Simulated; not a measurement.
# ZrGe (model cell, started as zinc blende): relaxing the cell for a phonon run

Wanted: the relaxed cell of ZrGe (model cell, started as zinc blende).

Calculated with an electronic-structure code; DFT LDA, scalar-relativistic, plane waves, PAW.

The structure was built from a prototype and need not be the compound's stable phase.

## (1) The structure

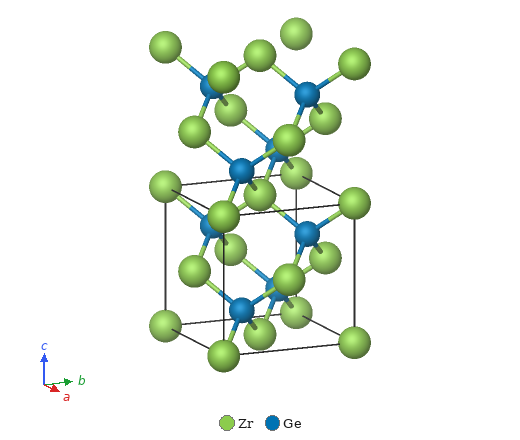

The starting structure, seen slightly off an axis (zirconium green, germanium blue). 1×1×2 cells are drawn. This picture shows the conventional cell, with its axes. Bonds to atoms that aren't drawn are left out. Some periodic images of atoms are drawn too.

## (2) A coarse first look

A quick single point on a coarse mesh tells whether the cell has a gap and how far it is from rest, which sets the k mesh and smearing that follow.

input.yaml reads:

```yaml
crystal:
  lattice:
    - [0.0, 2.95234, 2.95234]
    - [2.95234, 0.0, 2.95234]
    - [2.95234, 2.95234, 0.0]
  atoms:
    - { symbol: Zr, position: [0.0, 0.0, 0.0] }
    - { symbol: Ge, position: [0.25, 0.25, 0.25] }
kpoints:
  mp_grid: { grid: [6, 6, 6] }
hamiltonian:
  xc: lda
scf:
  occupations: { method: gaussian, width: 0.1 }
output:
  forces: true
  stress: true
  eigenvalues: true
```

Run with:

```sh
$ dft run input.yaml --threads 4 --pin off --max-ram 7168MiB --backend cpu --events-out ev --progress --plain --runs-dir out
```

Numbers of over 12 decimals in the logs are rounded to 6 here.

What it wrote:

```text
Engine: dft, aarch64-unknown-linux-gnu
Pseudopotentials: kind: paw
Pseudopotential: Zr, paw, valence charge 12, recommended cutoff 420 eV (normal), Zr.paw
Pseudopotential: Ge, paw, valence charge 14, recommended cutoff 420 eV (normal), Ge.paw
Functional definition: SPW92
  exchange = slater_x
  correlation = pw_c
Crystal: 2 atoms, lattice volume = 51.467 Å³
Basis set: ecut = 420 eV, 965 PW (Γ)
[...]
--- Band table (eV; the first three rows and the last of 16) ---
  k-point 0: bands = [... 9 lower, -0.1529, 7.1402, 7.1402, 7.1402, 10.1973, 10.1973, 12.4798, 16.0991]
  k-point 1: bands = [... 9 lower, 0.1167, 6.7333, 7.2847, 7.2847, 10.0933, 10.0933, 13.2856, 14.8338]
  k-point 2: bands = [... 9 lower, 0.7032, 6.2613, 7.4913, 7.4913, 10.2571, 10.2571, 12.0492, 14.4249]
  k-point 15: bands = [... 9 lower, 1.4377, 6.1207, 7.7375, 8.6633, 8.8319, 10.4566, 11.0660, 11.8542]
[key lines of the parts left out:]
SCF converged after 7 iterations
Free energy (F): -8292.588269 eV
Fermi energy:    8.769630 eV
P = ⅓ Tr σ = 3.2555 GPa (32.555 kbar)
```

The job ended after 0.57 s (4 threads of Arm Neoverse V1, shared host; peak memory 0.32 GiB; 1.6 s of CPU time).

This step gave:

```yaml
pressure: 3.255 GPa
volume_per_atom: 25.73 Å³
gap_on_the_k_mesh: 0 eV
```

The coarse mesh shows no gap and a pressure of 3.3 GPa.

## (3) Bringing the structure to rest

The cell and atoms are relaxed, since residual forces and stress would shift the frequencies.

Edit input.yaml of step 2 so:

```diff
@@ -9,3 +9,3 @@
 kpoints:
-  mp_grid: { grid: [6, 6, 6] }
+  mp_grid: { grid: [12, 12, 12] }
 hamiltonian:
@@ -18 +18,6 @@
   eigenvalues: true
+relax:
+  adjacent_minimum: "off"
+  f_tol: 0.005
+  max_steps: 80
+  cell: { stress_tol: 0.05 }
```

What it wrote:

```text
[...]
Crystal: 2 atoms, lattice volume = 51.467 Å³
Basis set: ecut = 420 eV, 965 PW (Γ)
Bands: 17, of which v1, the nominal top of the filled ones, is band 13 counted from 1 (12 counted from 0)
Symmetry: 24 space group operations
[...]
k-points: 72 of 1728 (time reversal used)
[...]
SCF iter   1: F=—  HF=-8292.583356 eV  |F-HF|=—  |Δ(HF+E_count)|=         —  Δρ=7.13e-3  dr2=2.55e-2  ethr=1.77e-3  ⟨swp⟩=5.1  Hψ=5542  notcnv=0
[...]
SCF iter   7: F=-8292.576444 eV  HF=-8292.576444 eV  |F-HF|=5.98e-10  |Δ(HF+E_count)|=   3.40e-8  Δρ=7.50e-6  dr2=3.99e-8  ethr=3.85e-10  ⟨swp⟩=2.7  Hψ=4773  notcnv=0
SCF 1 converged in 7 iterations: F = -8292.576444 eV  dr2 = 3.99e-8
[...]
relax step   1: F+E_penalty+E_count = -8292.57644384 eV  Δ(F+E_penalty+E_count) = +0.000e0 eV  max|allowed force component| = 1.816e-16 eV/Å  Δτ_max = 0.0000 Å  P = +3.588 GPa  Ω = 51.467 Å³  (7 SCF iters, dr2 threshold 1.00e-7 eV, accepted)
Crystal: 2 atoms, lattice volume = 54.883 Å³
Basis set: ecut = 420 eV, 1067 PW (Γ)
[...]
iter 1 solved again at ethr=2.14e-5 eV; its pass at ethr=3.10e-3 eV (dr2=5.57e-3 eV) is discarded
[...]
SCF iter   7: F=-8292.599657 eV  HF=-8292.599657 eV  |F-HF|=1.52e-9  |Δ(HF+E_count)|=   5.59e-8  Δρ=4.88e-6  dr2=2.70e-8  ethr=7.69e-10  ⟨swp⟩=3.7  Hψ=3451  notcnv=0
SCF 2 converged in 7 iterations: F = -8292.599657 eV  dr2 = 2.70e-8
relax step   2: F+E_penalty+E_count = -8292.59965688 eV  Δ(F+E_penalty+E_count) = -2.321e-2 eV  max|allowed force component| = 1.565e-16 eV/Å  Δτ_max = 0.0000 Å  P = -1.142 GPa  Ω = 54.883 Å³  energy of the carried Pulay correction = -3.701e-4 eV  (7 SCF iters, dr2 threshold 2.00e-7 eV, accepted)
Crystal: 2 atoms, lattice volume = 54.018 Å³
[...]
SCF iter   6: F=-8292.603064 eV  HF=-8292.603064 eV  |F-HF|=1.32e-9  |Δ(HF+E_count)|=   2.53e-8  Δρ=4.16e-6  dr2=1.39e-8  ethr=7.69e-10  ⟨swp⟩=4.0  Hψ=3638  notcnv=0
SCF 3 converged in 6 iterations: F = -8292.603064 eV  dr2 = 1.39e-8
relax step   3: F+E_penalty+E_count = -8292.60306439 eV  Δ(F+E_penalty+E_count) = -3.408e-3 eV  max|allowed force component| = 1.917e-16 eV/Å  Δτ_max = 0.0000 Å  P = -0.073 GPa  Ω = 54.018 Å³  energy of the carried Pulay correction = -2.786e-4 eV  (6 SCF iters, dr2 threshold 2.00e-7 eV, accepted)
[...]
relax step   4: F+E_penalty+E_count = -8292.60308351 eV  Δ(F+E_penalty+E_count) = -1.912e-5 eV  max|allowed force component| = 1.360e-16 eV/Å  Δτ_max = 0.0000 Å  P = +0.002 GPa  Ω = 53.960 Å³  energy of the carried Pulay correction = -2.724e-4 eV  (5 SCF iters, dr2 threshold 1.33e-8 eV, accepted)
[...]
SCF iter   6: F=-8292.603366 eV  HF=-8292.603366 eV  |F-HF|=7.28e-12  |Δ(HF+E_count)|=  7.28e-12  Δρ=1.05e-7  dr2=1.21e-11  ethr=1.00e-12  ⟨swp⟩=5.0  Hψ=4971  notcnv=0
SCF 5 converged in 6 iterations: F = -8292.603366 eV  dr2 = 1.21e-11
relax step   5: F+E_penalty+E_count = -8292.60336586 eV  Δ(F+E_penalty+E_count) = -2.824e-4 eV  max|allowed force component| = 1.252e-16 eV/Å  Δτ_max = 0.0000 Å  P = +0.004 GPa  Ω = 53.960 Å³  stress off target by 4.33e-3 GPa  SCF on the basis re-selected at this cell (its energy is not comparable with the rows above)  (6 SCF iters)
basis re-selected at this cell: Δ(F+E_penalty+E_count) = -2.824e-4 eV, ΔP = +0.003 GPa vs the last step (what re-selecting the basis moved, of the pressure what is left beyond the Pulay correction that the steps carried, after the strain that the cell walked since its last selection, with what the two solves' SCF thresholds leave and, on support functions, any second-order correction that the steps lacked; it is no m [...]
SCF converged after 6 iterations
Free energy (F): -8292.603366 eV
[...]
Internal energy: -8292.599909 eV  (E = F + TS)
E sigma→0 (E₀):  -8292.601638 eV
Entropy (-TS):   -0.003457 eV (-1.728 meV/atom)
Fermi energy:    8.192379 eV
[...]
--- Stress (GPa, compression-positive) ---
        0.004331      -0.000000      -0.000000
       -0.000000       0.004331      -0.000000
       -0.000000      -0.000000       0.004331
  P = ⅓ Tr σ = 0.0043 GPa (0.043 kbar)
--- Band table (eV; the first three rows and the last of 72) ---
  k-point 0: bands = [... 9 lower, -0.5330, 6.6655, 6.6655, 6.6655, 9.5710, 9.5710, 11.7257, 15.3169]
  k-point 1: bands = [... 9 lower, -0.4668, 6.5435, 6.7035, 6.7035, 9.5370, 9.5370, 11.9709, 14.9065]
  k-point 2: bands = [... 9 lower, -0.2810, 6.2650, 6.8016, 6.8016, 9.4773, 9.4773, 12.5047, 13.9938]
  k-point 71: bands = [... 9 lower, 0.9540, 6.0582, 6.6746, 8.1013, 8.2601, 9.7451, 10.3684, 11.2006]
--- Relaxed structure (4 steps of the walk, 4 accepted, 1 SCFs on fresh bases) ---
  F+E_penalty+E_count = -8292.60336586 eV   max|allowed force component| = 1.252e-16 eV/Å   (the final SCF, on the basis selected at the relaxed cell)
  cell:  # Å, volume = 53.9598 Å³
    - [0, 2.999255, 2.999255]
    - [2.999255, 0, 2.999255]
    - [2.999255, 2.999255, 0]
  atoms:
    - { symbol: Zr, position: [0, 0, 0] }
    - { symbol: Ge, position: [0.25, 0.25, 0.25] }
```

It took 8.7 s on 4 threads; peak memory 0.43 GiB; 32 s of CPU time.

Step by step:

| step | energy less that of the first step (eV) | largest force component (eV/Å) | pressure (GPa) | volume (Å³) |
| --- | --- | --- | --- | --- |
| 1 | 0.0000 | 0.0000 | 3.59 | 51.47 |
| 2 | -0.0232 | 0.0000 | -1.14 | 54.88 |
| 3 | -0.0266 | 0.0000 | -0.07 | 54.02 |
| 4 | -0.0266 | 0.0000 | 0.00 | 53.96 |
| 5* | -0.0269 | 0.0000 | 0.00 | 53.96 |

Relaxation steps marked * repeat the geometry before them on a plane-wave basis chosen anew for their cell, so energy and pressure can jump there.

The run keeps the 24 symmetry operations that it works with, so distortions that break them were not tested.

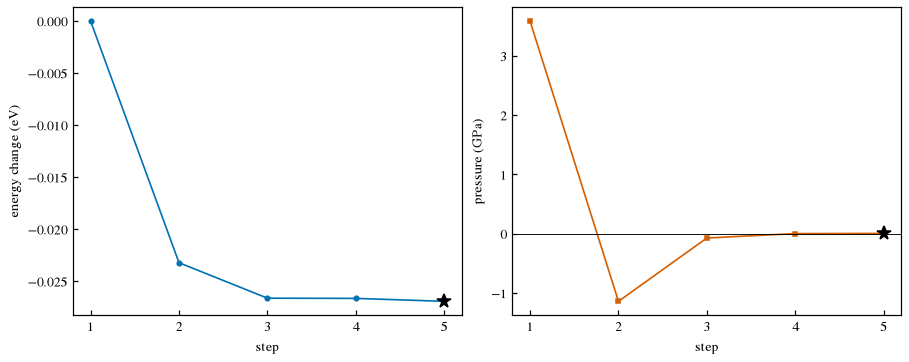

Energy and pressure along the relaxation. Stars mark steps on a basis chosen anew.

| conventional cell, symmetrised | before | after | change |
| --- | --- | --- | --- |
| a (Å) | 5.905 | 5.999 | +1.6 % |
| b (Å) | 5.905 | 5.999 | +1.6 % |
| c (Å) | 5.905 | 5.999 | +1.6 % |
| volume (Å³/atom) | 25.73 | 26.98 | +4.8 % |

The relaxed structure:

```xyz
2
Lattice="0.0000 2.9993 2.9993 2.9993 0.0000 2.9993 2.9993 2.9993 0.0000" Properties=species:S:1:pos:R:3 pbc="T T T"
Zr    0.0000    0.0000    0.0000
Ge    1.4996    1.4996    1.4996
```

This step gave:

| Item | Value |
| --- | --- |
| pressure | 0.004331 GPa |
| volume per atom | 26.98 Å³ |
| gap on the k-mesh | 0.03306 eV |
| direct gap on mesh | 0.04143 eV |

In this step the volume went from 25.73 to 26.98 Å³/atom.

## (4) Relaxing to small forces for the phonons

Phonons need a cell at rest on their own settings, so the relaxation is repeated with tight tolerances on forces and stress on the k mesh and occupations of the first response run.

input.yaml, the sections that differ from step 3:

```yaml
crystal:
  lattice:
    - [0.0, 2.9992550633, 2.9992550633]
    - [2.9992550633, 0.0, 2.9992550633]
    - [2.9992550633, 2.9992550633, 0.0]
  atoms:
    - { symbol: Zr, position: [0.0, 0.0, 0.0] }
    - { symbol: Ge, position: [0.25, 0.25, 0.25] }
relax:
  adjacent_minimum: "off"
  f_tol: 0.001
  max_steps: 60
  cell: { stress_tol: 0.01 }
# kpoints, hamiltonian, scf, output: as in step 3
```

What it wrote:

```text
[...]
Crystal: 2 atoms, lattice volume = 53.960 Å³
Basis set: ecut = 420 eV, 1067 PW (Γ)
Bands: 17, of which v1, the nominal top of the filled ones, is band 13 counted from 1 (12 counted from 0)
[... 1 set-up line as in the run before ...]
[...]
k-points: 72 of 1728 (time reversal used)
[...]
k-point 71: bands = [... 9 lower, 0.9540, 6.0582, 6.6746, 8.1013, 8.2601, 9.7451, 10.3684, 11.2006]
--- Relaxed structure (1 steps of the walk, 1 accepted, 1 SCFs on fresh bases) ---
[...]
cell:  # Å, volume = 53.9598 Å³
    - [0.0, 2.9992550633, 2.9992550633]
    - [2.9992550633, 0.0, 2.9992550633]
    - [2.9992550633, 2.9992550633, 0.0]
  atoms:
    - { symbol: Zr, position: [0.0, 0.0, 0.0] }
    - { symbol: Ge, position: [0.25, 0.25, 0.25] }
[key lines of the parts left out:]
SCF converged after 7 iterations
Free energy (F): -8292.603366 eV
Fermi energy:    8.192379 eV
P = ⅓ Tr σ = 0.0043 GPa (0.043 kbar)
```

Run time: 4.1 s. Hardware: 4 threads; peak memory 0.42 GiB; 15 s of CPU time.

Little changed from the start: no atom moved by 0.005 Å and no cell edge by 0.1 %.

Numbers from this step:

```
pressure : 0.004333 GPa
```

The forces vanish by symmetry and the pressure is 0.004 GPa, within the tolerances set. The cell now holds 26.98 Å³/atom.

## (5) Outcome

- space group after relaxation (within 0.01 Å): F-43m
- lattice constant a: 5.999 Å
- lattice constant b: 5.999 Å
- lattice constant c: 5.999 Å
- volume per atom: 27.0 Å³
- gap on the k-mesh: 0.0331 eV

In words: The forces vanish by symmetry and the pressure is 0.004 GPa, within the tolerances set. The cell now holds 26.98 Å³/atom. The relaxation keeps the symmetry of its start, so it says nothing on stability against lower symmetry. The starting cell was built on a prototype and not taken from a measurement, so the phase need not exist.

[Logs are printed without paths, hosts, clocks, repeated set-up lines and the standing remarks that a program may print on its own settings, such as how far it seeks lower states.]

[Hosts, paths, dates, database ids (printed as entryN), source tags and the programs' standing remarks are cut or masked in the printed files.]
